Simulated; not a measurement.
**Geometry relaxation of Na**

Na (Fm-3m, 1 atom in the cell), computed with DFT LDA, scalar-relativistic, plane waves, PAW, no spin polarisation.

The structure was built on a prototype by a generator; it need not be a known phase. Figures and captions count atoms from 1; the log counts them from 0 in places.

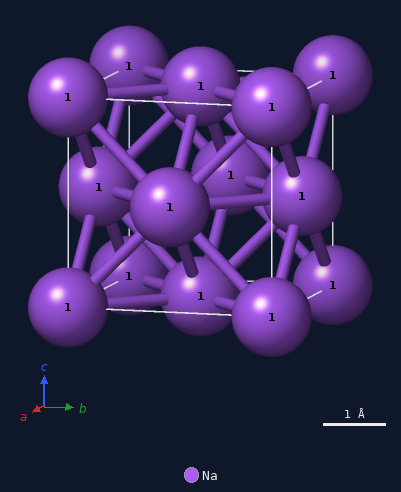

Figure 1. The structure as given in the input (ball-and-stick view of the cell 4 times as large as that of the calculation, set on its symmetry axes, seen slightly off an axis; atoms are numbered from 1 in the order of the input).

### Input
```yaml
crystal:
  lattice:
    - [0.0, 1.73, 1.73]
    - [1.73, 0.0, 1.73]
    - [1.73, 1.73, 0.0]
  atoms:
    - { symbol: Na, position: [0.0, 0.0, 0.0] }
basis:
  ecutwfc: 420
kpoints:
  mp_grid: { grid: [10, 10, 10] }
hamiltonian:
  xc: lda
scf:
  occupations: { method: gaussian, width: 0.1 }
output:
  forces: true
  stress: true
  eigenvalues: true
relax:
  adjacent_minimum: "off"
  f_tol: 0.05
  max_steps: 60
  cell: { stress_tol: 1.01, p_target: 101.0 }
```

Launch command:
```bash
dft run input.yaml --threads 1 --pin off --max-ram 2560MiB --backend cpu --events-out ev --progress --plain --runs-dir out
```

### Log
```
Engine: dft, aarch64-unknown-linux-gnu
Pseudopotentials: kind: paw
Pseudopotential: Na, paw, valence charge 9, recommended cutoff 420 eV (normal), Na.paw
Functional definition: SPW92
  exchange = slater_x
  correlation = pw_c
Crystal: 1 atoms, lattice volume = 10.355 Å³
Basis set: ecut = 420 eV, 181 PW (Γ)
Bands: 9, of which v1, the nominal top of the filled ones, is band 5 counted from 1 (4 counted from 0)
Symmetry: 48 space group operations
Space group: Fm-3m (ITA 225), of the structure as read, at distance tolerance 2.2e-5 Å
k-points: 47 of 1000
Non-local potential: Na, projectors of the file, l = 0: 3, l = 1: 2, l = 2: 1
PAW form: soft (Blöchl's): semilocal exchange-correlation on the pseudo side does not see the compensation charge
PAW frozen core: Na, regenerated for the run's functional, and the local potential with it (the file was generated under x = pbe(κ = 0.804, μ = 0.2195149727645171), c = pbe(β = 0.06672455060314922))
PAW one-centre angular grid: Na, 110 points (default); XC on 64 Gauss nodes
Initial density: superposition of atomic densities (neutral atoms: chi_scale 0, normalization atom), corrected by the library's trained network
Initial wavefunctions: pseudopotential atomic-orbital guess
Functional: x = slater, c = lda
SCF iter   1: F=—  HF=-1463.912519 eV  |F-HF|=—  |Δ(HF+E_count)|=         —  Δρ=2.24e-2  dr2=3.20e-2  ethr=1.77e-3  ⟨swp⟩=5.0  Hψ=2757  notcnv=0
preconditioner: auto → none  [metal: Δε(μ)=0.071 eV  Ē_g=36.047 eV  σ=0.100 eV  W_gap=0.38  n_scr=0 (ndim 8)  ℏωp=30.5 eV  f_vac=0.000  D(μ)=0.72/eV (n_scr^D=8)]
SCF iter   2: F=—  HF=-1463.891658 eV  |F-HF|=—  |Δ(HF+E_count)|=   2.09e-2  Δρ=3.65e-3  dr2=1.05e-3  ethr=3.55e-4  ⟨swp⟩=3.0  Hψ=1160  notcnv=0  defer=19
SCF iter   3: F=—  HF=-1463.891397 eV  |F-HF|=—  |Δ(HF+E_count)|=   2.61e-4  Δρ=1.54e-3  dr2=1.16e-4  ethr=1.17e-5  ⟨swp⟩=1.4  Hψ=469  notcnv=0  defer=19
SCF iter   4: F=—  HF=-1463.891378 eV  |F-HF|=—  |Δ(HF+E_count)|=   1.92e-5  Δρ=2.20e-5  dr2=2.33e-8  ethr=1.29e-6  ⟨swp⟩=1.0  Hψ=403  notcnv=0  defer=19
SCF iter   5: F=—  HF=-1463.891381 eV  |F-HF|=—  |Δ(HF+E_count)|=   3.39e-6  Δρ=5.38e-6  dr2=6.92e-10  ethr=2.59e-10  ⟨swp⟩=2.0  Hψ=617  notcnv=0  defer=19
SCF iter   6: F=-1463.891381 eV  HF=-1463.891381 eV  |F-HF|=4.55e-13  |Δ(HF+E_count)|=   1.21e-9  Δρ=4.15e-7  dr2=3.04e-12  ethr=7.68e-12  ⟨swp⟩=2.4  Hψ=1398  notcnv=0
SCF 1 converged in 6 iterations: F = -1463.891381 eV  dr2 = 3.04e-12
  greatest PAW one-centre occupation: 1.004 electrons in one spin orbital (limit 2), on the Na atom at site 0 (counted from 0), in its partial waves of l = 1
relax step   1: F+E_penalty+E_count = -1463.89138129 eV  Δ(F+E_penalty+E_count) = +0.000e0 eV  max|allowed force component| = 0.000e0 eV/Å  Δτ_max = 0.0000 Å  P = +101.272 GPa  Ω = 10.355 Å³  (6 SCF iters, dr2 threshold 1.00e-7 eV, accepted)
Initial density: handed on by an earlier stage of this run
Initial wavefunctions: pseudopotential atomic-orbital guess (no wavefunctions were taken with the density)
iter 1 solved again at ethr=1.07e-8 eV; its pass at ethr=3.10e-3 eV (dr2=9.61e-7 eV) is discarded
SCF iter   1: F=—  HF=-1463.891381 eV  |F-HF|=—  |Δ(HF+E_count)|=         —  Δρ=4.33e-7  dr2=3.05e-12  ethr=1.07e-8  ⟨swp⟩=3.2  Hψ=3957  notcnv=0
eigensolver tolerance schedule: the retry pair's looser diagonalisation over-reported the residual by 314932.81 of it (diagonalisation noise at an unbounded share of the residual, at the tolerance the schedule requests for it); recorded, not acted on — ethr = c·dr2/N_el stays at c = 1.0e-1
preconditioner: auto → none  [metal: Δε(μ)=0.064 eV  Ē_g=36.499 eV  σ=0.100 eV  W_gap=0.35  n_scr=0 (ndim 8)  ℏωp=30.5 eV  f_vac=0.000  D(μ)=0.73/eV (n_scr^D=8)]
SCF iter   2: F=-1463.891381 eV  HF=-1463.891381 eV  |F-HF|=2.27e-13  |Δ(HF+E_count)|=   1.57e-9  Δρ=1.89e-7  dr2=1.13e-12  ethr=1.00e-12  ⟨swp⟩=4.7  Hψ=1696  notcnv=0
SCF 2 converged in 2 iterations: F = -1463.891381 eV  dr2 = 1.13e-12
relax step   2: F+E_penalty+E_count = -1463.89138129 eV  Δ(F+E_penalty+E_count) = -7.849e-10 eV  max|allowed force component| = 0.000e0 eV/Å  Δτ_max = 0.0000 Å  P = +101.272 GPa  Ω = 10.355 Å³  stress off target by 2.72e-1 GPa  SCF on the basis re-selected at this cell (its energy is not comparable with the rows above)  (2 SCF iters)
```

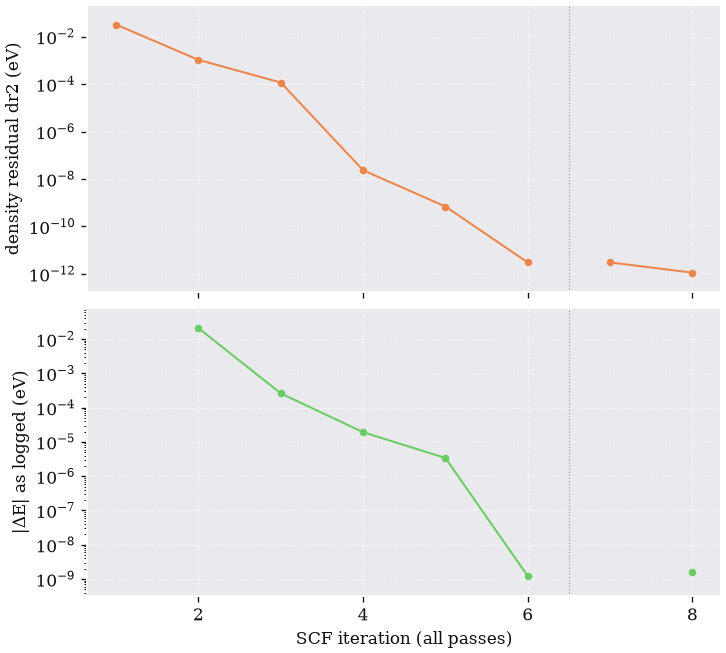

Figure 2. Convergence of the self-consistent field: density residual dr2 and size of the energy change against the SCF iteration. The dotted lines part the SCF passes of the relaxation: geometry steps, rejected trials and re-solves on a re-selected basis. The passes take 6 and 2 iterations.

```
basis re-selected at this cell: Δ(F+E_penalty+E_count) = -7.849e-10 eV, ΔP = -0.000 GPa vs the last step (what re-selecting the basis moved, of the pressure what is left beyond the Pulay correction that the steps carried, after the strain that the cell walked since its last selection, with what the two solves' SCF thresholds leave and, on support functions, any second-order correction that the steps lacked; it is no measure of the basis error at this ecutwfc). This SCF's stress stands 2.72e-1 GPa from its target on what of the cell is left free (relax.cell.stress_tol is 1.01e0 GPa) and its largest allowed force component is 0.00e0 eV/Å (relax.f_tol is 5.00e-2 eV/Å): within both
SCF converged after 2 iterations
Free energy (F): -1463.891381 eV
Harris-Foulkes:  -1463.891381 eV  (|F-HF|=2.27e-13)
Internal energy: -1463.887730 eV  (E = F + TS)
E sigma→0 (E₀):  -1463.889555 eV
Entropy (-TS):   -0.003652 eV (-3.652 meV/atom)
Fermi energy:    13.089203 eV
--- Per-component energies (eV) ---
  E_band       = -153.462772
  E_kinetic    = 126.306269
  E_local      = -996.959624  (includes V_loc(G=0)·N_el)
  E_nonlocal   = 119.568684
  E_hartree    = 344.898295
  E_xc         = -40.553860
  E_vxc        = -52.793541  (∫ρ·V_xc dr)
  E_paw        = -244.506367  (= ΣΔE_a)
  E_vpaw       = -39.381163  (= ΣTr[D̂ρ^β])
  E_aug_tail   = -0.000013  (compensation charges beyond the density's cutoff)
  E_ewald      = -772.782003
  E_core_change = 0.140890  (= ΣΔE_core)
  E_smearing   = -0.003652  (= −TS)
  E_closure    = -0.000000  (closes the sum)
  Σ components = -1463.891381   (vs F -1463.891381, Δ=0.00e0)
--- Forces (eV/Å), atoms counted from 1 ---
  atom   1  Na     0.00000000    -0.00000000    -0.00000000
  max |Σ_I F_I| component: 3.16e-30 eV/Å
--- Stress (GPa, compression-positive) ---
      101.271720       0.000000      -0.000000
        0.000000     101.271720       0.000000
       -0.000000      -0.000000     101.271720
  P = ⅓ Tr σ = 101.2717 GPa (1012.717 kbar)
--- Band table (eV; the first three rows and the last of 47) ---
  k-point 0: bands = ["-41.4218", "-13.0592", "-13.0592", "-13.0592", "6.0634", "33.4076", "33.4076", "33.4076", "36.6435"]
  k-point 1: bands = ["-41.3889", "-13.2186", "-13.0742", "-13.0742", "6.5041", "30.0241", "33.3803", "33.3803", "38.3367"]
  k-point 2: bands = ["-41.3019", "-13.6209", "-13.1132", "-13.1132", "7.7519", "25.6446", "33.0444", "33.0444", "36.8065"]
  k-point 46: bands = ["-40.9573", "-14.1230", "-13.8432", "-13.5689", "16.9979", "18.5273", "19.7557", "26.9669", "36.6904"]
--- Relaxed structure (1 steps of the walk, 1 accepted, 1 SCFs on fresh bases) ---
  F+E_penalty+E_count = -1463.89138129 eV   max|allowed force component| = 0.000e0 eV/Å   (the final SCF, on the basis selected at the relaxed cell)
  cell:  # Å, volume = 10.3554 Å³
    - [0.0, 1.73, 1.73]
    - [1.73, 0.0, 1.73]
    - [1.73, 1.73, 0.0]
  atoms:
    - { symbol: Na, position: [0.0, 0.0, 0.0] }
```

### Trajectory as extended XYZ (Å, eV, eV/Å), 2 frames, from step=1 to step=2
```
1
Lattice="0.0000 1.7300 1.7300 1.7300 0.0000 1.7300 1.7300 1.7300 0.0000" Properties=species:S:1:pos:R:3:forces:R:3 step=1 energy=-1463.89138 pressure_GPa=101.27
Na    0.0000    0.0000    0.0000    0.0000   0.0000   0.0000
1
Lattice="0.0000 1.7300 1.7300 1.7300 0.0000 1.7300 1.7300 1.7300 0.0000" Properties=species:S:1:pos:R:3:forces:R:3 step=2 energy=-1463.89138 pressure_GPa=101.27
Na    0.0000    0.0000    0.0000    0.0000   0.0000   0.0000
```

### Key numbers

- outcome: converged
- space group (tolerance 0.01 Å): Fm-3m (225)
- electrons treated: 9
- free energy: −1463.8914 eV
- Fermi energy: 13.089 eV
- gap on the k-point mesh: none (metallic)
- pressure: 101.27 GPa
- final volume: 10.36 Å³
- largest force (length of the vector) at the end: under 0.001 eV/Å
- final cell: a = 2.447 Å, b = 2.447 Å, c = 2.447 Å, α = 60.00°, β = 60.00°, γ = 60.00°
- hardware: 1 thread of Arm Neoverse N1, 24 GiB of memory available, shared host
- wall time: 1.6 s
- peak memory: 0.24 GiB

### Notes

The cell was relaxed to the target pressure of the input; what is minimised is then the enthalpy E + pV.
